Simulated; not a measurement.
# Simulated STM of V(100)-(3x1)-As, hollow site, part 3 of 3

Wanted: filled- and empty-state images of V(100)-(3x1)-As, hollow site.

Plane-wave DFT, LDA, built-in PAW (the session's first sound run).

So far, work function, upper face (eV): step 2 (relaxation) 4.66; step 3 (band densities for the images) 4.68.

## (4) Another functional: hamiltonian.xc = "r2scan"

This step: plane-wave DFT, r2SCAN, built-in PAW; Tersoff-Hamann images, but for the change named below.

The geometry is kept and the functional is r2SCAN; other changes against the main runs: but for the change named below files and cutoff 420 → 500.

The input, input.yaml:

```yaml
crystal:
  lattice:
    - [9.06, 0.0, 0.0]
    - [0.0, 3.02, 0.0]
    - [0.0, 0.0, 24.8103491181]
  atoms:
    - { symbol: V, position: [1.7e-09, 0.0, 0.3425989679] }
    - { symbol: V, position: [0.3333333317, 0.0, 0.3425989679] }
    - { symbol: V, position: [0.6666666667, 0.0, 0.3425989679] }
    - { symbol: V, position: [0.1666666667, 0.5, 0.4034606669] }
    - { symbol: V, position: [0.5000000017, 0.5, 0.4034606669] }
    - { symbol: V, position: [0.8333333317, 0.5, 0.4034606669] }
    - { symbol: V, position: [-1.85959e-05, 0.0, 0.459250198] }
    - { symbol: V, position: [0.3333519292, 0.0, 0.459250198] }
    - { symbol: V, position: [0.6666666667, 0.0, 0.4590092553] }
    - { symbol: V, position: [0.1666666667, 0.5, 0.5174609477] }
    - { symbol: V, position: [0.5015356268, 0.5, 0.5183722773] }
    - { symbol: V, position: [0.8317977065, 0.5, 0.5183722773] }
    - { symbol: V, position: [-0.006560198, 0.0, 0.57225756] }
    - { symbol: V, position: [0.3398935313, 0.0, 0.57225756] }
    - { symbol: V, position: [0.6666666667, 0.0, 0.5659164357] }
    - { symbol: As, position: [0.1666666667, 0.5, 0.6210029255] }
kpoints:
  mp_grid: { grid: [8, 20, 1] }
hamiltonian:
  xc: r2scan
scf:
  occupations: { method: fermi_dirac, width: 0.05 }
  convergence: { dr2_threshold: 1.0e-09 }
  n_extra_bands: 31
efield:
  axis: 3
  dipole_correction: true
  ramp_position: 0.97
  ramp_width: 0.06
output:
  band_densities: [{ e_range: [-1.0, 0] }, { e_range: [0, 1.0] }]
  write_potential: true
  write_density: true
  volumetric_format: npy
```

Command:

```console
dft run input.yaml --threads 4 --pin off --max-ram 12288MiB --backend cpu --events-out ev --progress --plain --runs-dir out
```

Numbers of over 12 decimals in the logs are rounded to 6 here.

What it wrote:

```text
[...]
Crystal: 16 atoms, lattice volume = 678.841 Å³
Basis set: ecut = 500 eV, 17333 PW (Γ), exchange–correlation on 288×96×768 points (64 copies of the dense FFT grid, shifted against one another)
Bands: 136, of which v1, the nominal top of the filled ones, is band 105 counted from 1 (104 counted from 0)
Symmetry: 4 space group operations
[...]
k-points: 55 of 160
[...]
SCF iter   1: F=—  HF=-48613.603425 eV  |F-HF|=—  |Δ(HF+E_count)|=         —  Δρ=1.44e-2  dr2=2.72e0  dr2_τ=3.21e-1  ethr=1.77e-3  p=-0.086 e·Å  D=-2.30e-2 V/Å  ΔV_dip=0.57 eV  dr2_dipole=3.43e-1  V_vac-E_F(+/−)=4.22/3.65 eV  ⟨swp⟩=9.0  Hψ=33013  notcnv=0  defer=162
[...]
SCF iter  13: F=-48613.907387 eV  HF=-48613.907387 eV  |F-HF|=4.80e-10  |Δ(HF+E_count)|=  6.69e-10  Δρ=2.84e-7  dr2=8.81e-10  dr2_τ=2.49e-11  ethr=1.00e-12  p=-0.091 e·Å  D=-2.43e-2 V/Å  ΔV_dip=0.60 eV  dr2_dipole=4.13e-11  V_vac-E_F(+/−)=4.48/3.88 eV  ⟨swp⟩=12.2  Hψ=30401  notcnv=0
SCF 1 converged in 13 iterations: F = -48613.907387 eV  dr2 = 8.81e-10
[...]
SCF converged after 13 iterations
Free energy (F): -48613.907387 eV
[...]
Internal energy: -48613.769644 eV  (E = F + TS)
E sigma→0 (E₀):  -48613.838516 eV
Entropy (-TS):   -0.137743 eV (-8.609 meV/atom)
Fermi energy:    2.567113 eV
Dipole field:    D = -0.024336 V/Å  (p = -0.091298 e·Å, saw-weighted, corrected)
Work function:   Φ+ = 4.4831 eV   Φ− = 3.8793 eV
[...]
--- Band table (eV; the first three rows and the last of 55) ---
  k-point 0: bands = [... 101 lower, 2.5712, 2.5938, 2.6816, 2.7174, 2.8581, 2.8756, 3.0569, 3.0647, ... 27 higher]
  k-point 1: bands = [... 101 lower, 2.5613, 2.5929, 2.6219, 2.6990, 2.8507, 2.8677, 2.9246, 2.9778, ... 27 higher]
  k-point 2: bands = [... 101 lower, 2.4946, 2.5064, 2.5975, 2.6002, 2.7113, 2.7462, 2.9174, 2.9188, ... 27 higher]
  k-point 54: bands = [... 101 lower, 2.3021, 2.3337, 2.4726, 2.5608, 2.6833, 2.7188, 2.8296, 3.0607, ... 27 higher]
--- Band densities, each state counted as filled ---
  window                                       electrons  max residual (eV)  cut levels
  e_range: [-1, 0]                             24.512500             3.0e-6           0
  e_range: [0, 1]                              19.962500             4.5e-4           0
```

Wall time 7.7 min (4 threads of Arm Neoverse V2, shared host); peak memory 7.9 GiB.

This step gave:

```yaml
energy_at_zero_smearing: -48613.8385 eV
work_function_upper_face: 4.483 eV
work_function_lower_face: 3.879 eV
dipole_along_the_normal: -0.09130 e·Å
decay_constant_at_minus_1_v: 1.246 Å⁻¹
decay_constant_at_plus_1_v: 1.130 Å⁻¹
step_between_the_vacuum_levels: 0.6038 eV
```

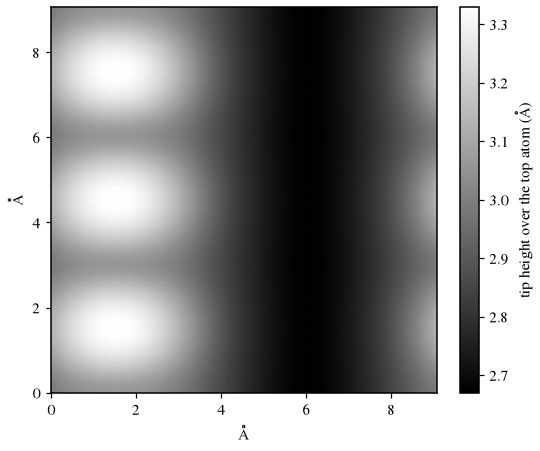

Tip height over the top atom over a1 and a2. Constant current at the density 4.554e-05 e/Å^3, sample bias -1 V. The cell is repeated, with its origin at the lower left corner.

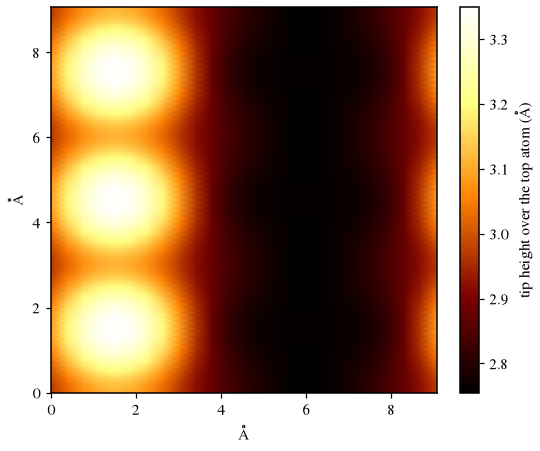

Tip height over the top atom over a1 and a2. Constant current at the density 7.211e-05 e/Å^3, sample bias +1 V. The cell is repeated, with its origin at the lower left corner.

The work function comes to 4.48 eV, -0.19 eV from the first level.

## (5) Another functional: hamiltonian.xc = "pbe"

This step: plane-wave DFT, PBE, built-in PAW; Tersoff-Hamann images, but for the change named below.

The geometry is kept and the functional is PBE; other changes against the main runs: but for the change named below files.

Changes to input.yaml since step 4:

```diff
@@ -25,3 +25,3 @@
 hamiltonian:
-  xc: r2scan
+  xc: pbe
 scf:
```

What it wrote:

```text
[...]
Crystal: 16 atoms, lattice volume = 678.841 Å³
Basis set: ecut = 420 eV, 13203 PW (Γ)
Bands: 136, of which v1, the nominal top of the filled ones, is band 105 counted from 1 (104 counted from 0)
Symmetry: 4 space group operations
[...]
k-points: 55 of 160
[...]
SCF iter   1: F=—  HF=-48536.093348 eV  |F-HF|=—  |Δ(HF+E_count)|=         —  Δρ=1.19e-2  dr2=2.40e0  ethr=1.77e-3  p=-0.086 e·Å  D=-2.30e-2 V/Å  ΔV_dip=0.57 eV  dr2_dipole=1.30e-2  V_vac-E_F(+/−)=4.32/3.75 eV  ⟨swp⟩=9.1  Hψ=32906  notcnv=0  defer=72
[...]
SCF iter  13: F=-48535.993999 eV  HF=-48535.993999 eV  |F-HF|=2.47e-10  |Δ(HF+E_count)|=   3.07e-9  Δρ=1.27e-7  dr2=1.88e-10  ethr=1.00e-12  p=-0.081 e·Å  D=-2.17e-2 V/Å  ΔV_dip=0.54 eV  dr2_dipole=1.63e-11  V_vac-E_F(+/−)=4.40/3.86 eV  ⟨swp⟩=13.3  Hψ=23872  notcnv=0
SCF 1 converged in 13 iterations: F = -48535.993999 eV  dr2 = 1.88e-10
[...]
SCF converged after 13 iterations
Free energy (F): -48535.993999 eV
[...]
Internal energy: -48535.840922 eV  (E = F + TS)
E sigma→0 (E₀):  -48535.917461 eV
Entropy (-TS):   -0.153077 eV (-9.567 meV/atom)
Fermi energy:    2.614831 eV
Dipole field:    D = -0.021669 V/Å  (p = -0.081290 e·Å, saw-weighted, corrected)
Work function:   Φ+ = 4.4014 eV   Φ− = 3.8638 eV
[...]
--- Band table (eV; the first three rows and the last of 55) ---
  k-point 0: bands = [... 101 lower, 2.6294, 2.6794, 2.7066, 2.8094, 2.8686, 2.8847, 3.0516, 3.0547, ... 27 higher]
  k-point 1: bands = [... 101 lower, 2.6080, 2.6484, 2.6596, 2.7813, 2.8662, 2.8757, 2.9267, 2.9820, ... 27 higher]
  k-point 2: bands = [... 101 lower, 2.5395, 2.5776, 2.6235, 2.6320, 2.7446, 2.7564, 2.9165, 2.9302, ... 27 higher]
  k-point 54: bands = [... 101 lower, 2.4315, 2.4398, 2.5435, 2.5953, 2.7260, 2.7823, 2.9598, 3.1523, ... 27 higher]
--- Band densities, each state counted as filled ---
  window                                       electrons  max residual (eV)  cut levels
  e_range: [-1, 0]                             26.275000             3.9e-6           0
  e_range: [0, 1]                              21.162500             2.5e-4           0
```

The job ended after 3.9 min (4 threads; peak memory 5.6 GiB; 16 min of CPU time).

Numbers from this step:

```yaml
energy_at_zero_smearing: -48535.9175 eV
work_function_upper_face: 4.401 eV
work_function_lower_face: 3.864 eV
dipole_along_the_normal: -0.08129 e·Å
decay_constant_at_minus_1_v: 1.213 Å⁻¹
decay_constant_at_plus_1_v: 1.102 Å⁻¹
step_between_the_vacuum_levels: 0.5376 eV
```

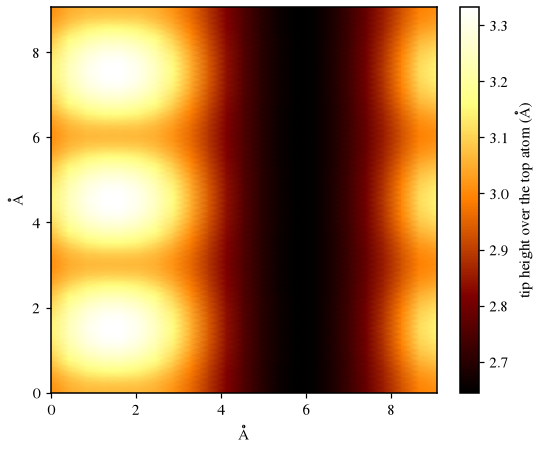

Tip height over the top atom over a1 and a2. Constant current at the density 5.685e-05 e/Å^3, sample bias -1 V. The cell is repeated, with its origin at the lower left corner.

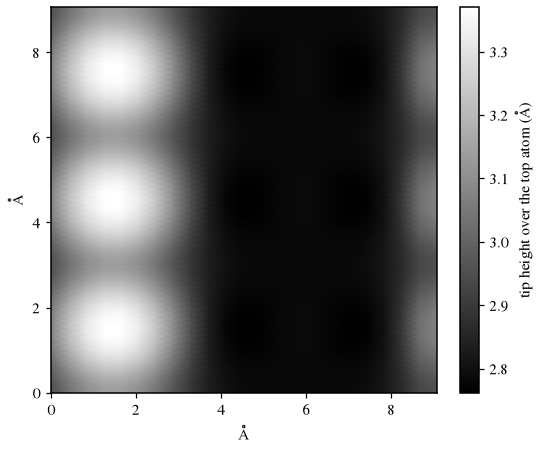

Tip height over the top atom over a1 and a2. Constant current at the density 9.959e-05 e/Å^3, sample bias +1 V. The cell is repeated, with its origin at the lower left corner.

The work function comes to 4.40 eV, -0.27 eV from the first level.

## (6) The same run with other settings

This step: plane-wave DFT, LDA, built-in PAW; Tersoff-Hamann images.

A run with a changed input: it repeats the earlier run that gave the images with kpoints.mp_grid.grid from [8, 20, 1] to [2, 5, 1]; its output block differs too.

Changes to input.yaml since step 5:

```diff
@@ -23,5 +23,5 @@
 kpoints:
-  mp_grid: { grid: [8, 20, 1] }
+  mp_grid: { grid: [2, 5, 1] }
 hamiltonian:
-  xc: pbe
+  xc: lda
 scf:
```

What it wrote:

```text
[...]
Crystal: 16 atoms, lattice volume = 678.841 Å³
Basis set: ecut = 420 eV, 13203 PW (Γ)
Bands: 136, of which v1, the nominal top of the filled ones, is band 105 counted from 1 (104 counted from 0)
Symmetry: 4 space group operations
[...]
k-points: 6 of 10
[...]
SCF iter   1: F=—  HF=-47672.669028 eV  |F-HF|=—  |Δ(HF+E_count)|=         —  Δρ=1.19e-2  dr2=2.10e0  ethr=1.77e-3  p=-0.086 e·Å  D=-2.30e-2 V/Å  ΔV_dip=0.57 eV  dr2_dipole=1.18e-2  V_vac-E_F(+/−)=4.62/4.05 eV  ⟨swp⟩=8.8  Hψ=3565  notcnv=0  defer=4
[...]
SCF iter  13: F=-47672.547815 eV  HF=-47672.547815 eV  |F-HF|=4.87e-10  |Δ(HF+E_count)|=   2.76e-9  Δρ=1.57e-7  dr2=2.42e-10  ethr=1.00e-12  p=-0.088 e·Å  D=-2.33e-2 V/Å  ΔV_dip=0.58 eV  dr2_dipole=7.03e-12  V_vac-E_F(+/−)=4.66/4.08 eV  ⟨swp⟩=13.2  Hψ=2545  notcnv=0
SCF 1 converged in 13 iterations: F = -47672.547815 eV  dr2 = 2.42e-10
[...]
SCF converged after 13 iterations
Free energy (F): -47672.547815 eV
[...]
Internal energy: -47672.380165 eV  (E = F + TS)
E sigma→0 (E₀):  -47672.463990 eV
Entropy (-TS):   -0.167650 eV (-10.478 meV/atom)
Fermi energy:    2.350362 eV
Dipole field:    D = -0.023335 V/Å  (p = -0.087543 e·Å, saw-weighted, corrected)
Work function:   Φ+ = 4.6595 eV   Φ− = 4.0805 eV
[...]
--- Band table (eV; the first three rows and the last of 6) ---
  k-point 0: bands = [... 101 lower, 2.3529, 2.4023, 2.4133, 2.5490, 2.5753, 2.5910, 2.7498, 2.7504, ... 27 higher]
  k-point 1: bands = [... 101 lower, 1.9570, 1.9587, 2.1171, 2.1180, 2.4078, 2.4721, 2.5476, 2.5888, ... 27 higher]
  k-point 2: bands = [... 101 lower, 1.8236, 1.8713, 1.9420, 1.9973, 2.1292, 2.2372, 2.7839, 2.9765, ... 27 higher]
  k-point 5: bands = [... 101 lower, 1.9926, 2.0038, 2.1349, 2.3077, 2.3590, 2.3832, 2.5876, 2.6415, ... 27 higher]
--- Band densities, each state counted as filled ---
  window                                       electrons  max residual (eV)  cut levels
  e_range: [-1, 0]                             25.400000             3.4e-6           0
  e_range: [0, 1]                              23.400000             1.8e-4           0
```

Wall time 23 s (4 threads); peak memory 2.1 GiB.

| quantity | this run | earlier run | difference |
| --- | --- | --- | --- |
| work function, upper face (eV) | 4.659 | 4.675 | -0.016 |
| work function, lower face (eV) | 4.080 | 4.098 | -0.017 |
| dipole along the normal (e·Å) | -0.08754 | -0.08732 | -2.2e-4 |
| decay constant at -1 V (Å⁻¹) | 1.246 | 1.252 | -0.0055 |
| corrugation at -1 V, setpoint from 3 Å (Å) | 0.5905 | 0.6905 | -0.100 |
| decay constant at +1 V (Å⁻¹) | 1.151 | 1.145 | 0.0060 |
| corrugation at +1 V, setpoint from 3 Å (Å) | 0.6300 | 0.6117 | 0.018 |

What moves beyond 0.01 in its unit (for the dipole 0.5 % and 5e-5 e·Å, for corrugations under 0.1 Å a tenth of their size): corrugation at -1 V, setpoint from 3 Å (-0.0999 Å), corrugation at +1 V, setpoint from 3 Å (+0.0184 Å), work function, lower face (-0.0175 eV) and work function, upper face (-0.016 eV).

The change shows in the results, which are not taken further.

## (7) The same run with other settings: scf.convergence.dr2_threshold = 1e-08

Another changed input: it repeats the earlier run that gave the images with scf.convergence.dr2_threshold from 1e-09 to 1e-08; its output block differs too.

Changes to input.yaml since step 6:

```diff
@@ -23,3 +23,3 @@
 kpoints:
-  mp_grid: { grid: [2, 5, 1] }
+  mp_grid: { grid: [8, 20, 1] }
 hamiltonian:
@@ -28,3 +28,3 @@
   occupations: { method: fermi_dirac, width: 0.05 }
-  convergence: { dr2_threshold: 1.0e-09 }
+  convergence: { dr2_threshold: 1.0e-08 }
   n_extra_bands: 31
```

What it wrote:

```text
[...]
Crystal: 16 atoms, lattice volume = 678.841 Å³
Basis set: ecut = 420 eV, 13203 PW (Γ)
Bands: 136, of which v1, the nominal top of the filled ones, is band 105 counted from 1 (104 counted from 0)
Symmetry: 4 space group operations
[...]
k-points: 55 of 160
[...]
SCF iter   1: F=—  HF=-47672.649308 eV  |F-HF|=—  |Δ(HF+E_count)|=         —  Δρ=1.23e-2  dr2=2.30e0  ethr=1.77e-3  p=-0.086 e·Å  D=-2.30e-2 V/Å  ΔV_dip=0.57 eV  dr2_dipole=3.60e-2  V_vac-E_F(+/−)=4.64/4.07 eV  ⟨swp⟩=9.5  Hψ=33820  notcnv=0  defer=85
[...]
SCF iter  11: F=-47672.525269 eV  HF=-47672.525269 eV  |F-HF|=2.38e-9  |Δ(HF+E_count)|=   1.92e-8  Δρ=7.89e-7  dr2=6.62e-9  ethr=4.76e-12  p=-0.087 e·Å  D=-2.33e-2 V/Å  ΔV_dip=0.58 eV  dr2_dipole=2.19e-10  V_vac-E_F(+/−)=4.68/4.10 eV  ⟨swp⟩=13.1  Hψ=24041  notcnv=0
SCF 1 converged in 11 iterations: F = -47672.525269 eV  dr2 = 6.62e-9
[...]
SCF converged after 11 iterations
Free energy (F): -47672.525269 eV
[...]
Internal energy: -47672.368288 eV  (E = F + TS)
E sigma→0 (E₀):  -47672.446779 eV
Entropy (-TS):   -0.156981 eV (-9.811 meV/atom)
Fermi energy:    2.331001 eV
Dipole field:    D = -0.023287 V/Å  (p = -0.087363 e·Å, saw-weighted, corrected)
Work function:   Φ+ = 4.6756 eV   Φ− = 4.0978 eV
[...]
--- Band table (eV; the first three rows and the last of 55) ---
  k-point 0: bands = [... 101 lower, 2.3524, 2.4087, 2.4180, 2.5505, 2.5719, 2.5879, 2.7517, 2.7523, ... 27 higher]
  k-point 1: bands = [... 101 lower, 2.3278, 2.3511, 2.3912, 2.5196, 2.5703, 2.5787, 2.6274, 2.6873, ... 27 higher]
  k-point 2: bands = [... 101 lower, 2.2505, 2.3070, 2.3301, 2.3435, 2.4606, 2.4636, 2.6165, 2.6345, ... 27 higher]
  k-point 54: bands = [... 101 lower, 2.1778, 2.1831, 2.2638, 2.3051, 2.4462, 2.5034, 2.7127, 2.8731, ... 27 higher]
--- Band densities, each state counted as filled ---
  window                                       electrons  max residual (eV)  cut levels
  e_range: [-1, 0]                             26.600000             1.4e-5           0
  e_range: [0, 1]                              21.137500             4.7e-4           0
```

It took 3.7 min on 4 threads; peak memory 5.5 GiB; 15 min of CPU time.

This step gave:

* energy at zero smearing: -47672.4468 eV
* work function, upper face: 4.676 eV
* work function, lower face: 4.098 eV
* dipole along the normal: -0.08736 e·Å
* decay constant at -1 V: 1.252 Å⁻¹
* decay constant at +1 V: 1.145 Å⁻¹
* step between the vacuum levels: 0.5778 eV

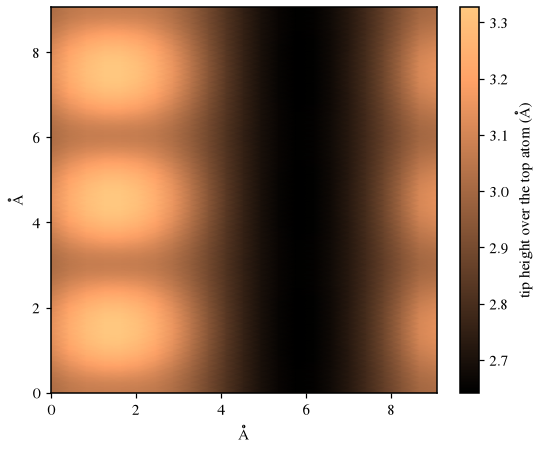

Tip height over the top atom over a1 and a2. Constant current at the density 5.351e-05 e/Å^3, sample bias -1 V. The cell is repeated, with its origin at the lower left corner.

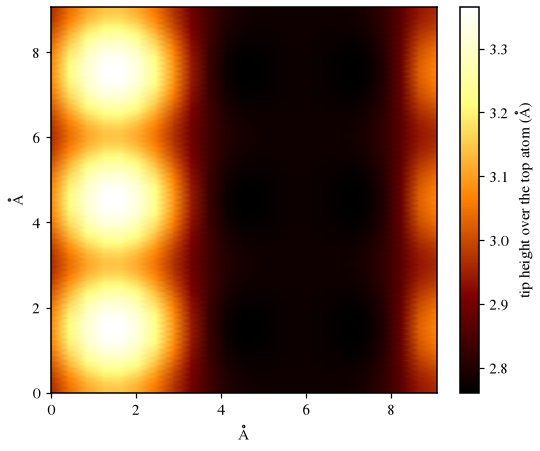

Tip height over the top atom over a1 and a2. Constant current at the density 9.112e-05 e/Å^3, sample bias +1 V. The cell is repeated, with its origin at the lower left corner.

| quantity | this run | earlier run | difference |
| --- | --- | --- | --- |
| work function, upper face (eV) | 4.676 | 4.675 | 1.1e-4 |
| work function, lower face (eV) | 4.098 | 4.098 | -1.5e-4 |
| dipole along the normal (e·Å) | -0.08736 | -0.08732 | -3.8e-5 |
| decay constant at -1 V (Å⁻¹) | 1.252 | 1.252 | -1.4e-6 |
| corrugation at -1 V, setpoint from 3 Å (Å) | 0.6905 | 0.6905 | -2.4e-6 |
| decay constant at +1 V (Å⁻¹) | 1.145 | 1.145 | 2.4e-5 |
| corrugation at +1 V, setpoint from 3 Å (Å) | 0.6117 | 0.6117 | -3.4e-6 |

Nothing in the table moves by 0.01 in its unit (for the dipole 0.5 % and 5e-5 e·Å). The run took 11 SCF cycles against 12.

## (8) Outcome

```
work function                                                       : 4.68 eV
filled states, sample bias -0.3 V, setpoint the mean density at 3 Å : corrugation 0.65 Å, highest over As
filled states, sample bias -0.3 V, setpoint the mean density at 5 Å : corrugation 0.30 Å, highest over As
filled states, sample bias -1 V, setpoint the mean density at 3 Å   : corrugation 0.69 Å, highest over As
filled states, sample bias -1 V, setpoint the mean density at 5 Å   : corrugation 0.37 Å, highest over As
filled states, sample bias -2 V, setpoint the mean density at 3 Å   : corrugation 0.84 Å, highest over As
filled states, sample bias -2 V, setpoint the mean density at 5 Å   : corrugation 0.46 Å, highest over As
empty states, sample bias +0.3 V, setpoint the mean density at 3 Å  : corrugation 0.70 Å, highest over As
empty states, sample bias +0.3 V, setpoint the mean density at 5 Å  : corrugation 0.35 Å, highest over As
empty states, sample bias +1 V, setpoint the mean density at 3 Å    : corrugation 0.61 Å, highest over As
empty states, sample bias +1 V, setpoint the mean density at 5 Å    : corrugation 0.32 Å, highest over As
empty states, sample bias +2 V, setpoint the mean density at 3 Å    : corrugation 0.67 Å, highest over As
empty states, sample bias +2 V, setpoint the mean density at 5 Å    : corrugation 0.42 Å, highest over As
```

What this shows: The bright spots lie over As in the filled states and over As in the empty states, with corrugations from 0.30 to 0.84 Å. Between 3 and 5 Å the density falls as exp(−2κz) with κ from 1.08 to 1.30 Å⁻¹, so the current drops by a factor of 8.7 to 13 per ångström. The Tersoff-Hamann model takes an s-wave tip and leaves out forces between tip and sample. The in-plane cell was held at the value typed in, not relaxed. The main runs have no spin polarisation; a magnetic state could lie lower and would change these results. Spin-orbit coupling is left out.

[Logs are printed without paths, hosts, clocks, repeated set-up lines and the standing remarks that a program may print on its own settings, such as how far it seeks lower states.]

[Hosts, paths, dates, database ids (printed as entryN), source tags and the programs' standing remarks are cut or masked in the printed files.]
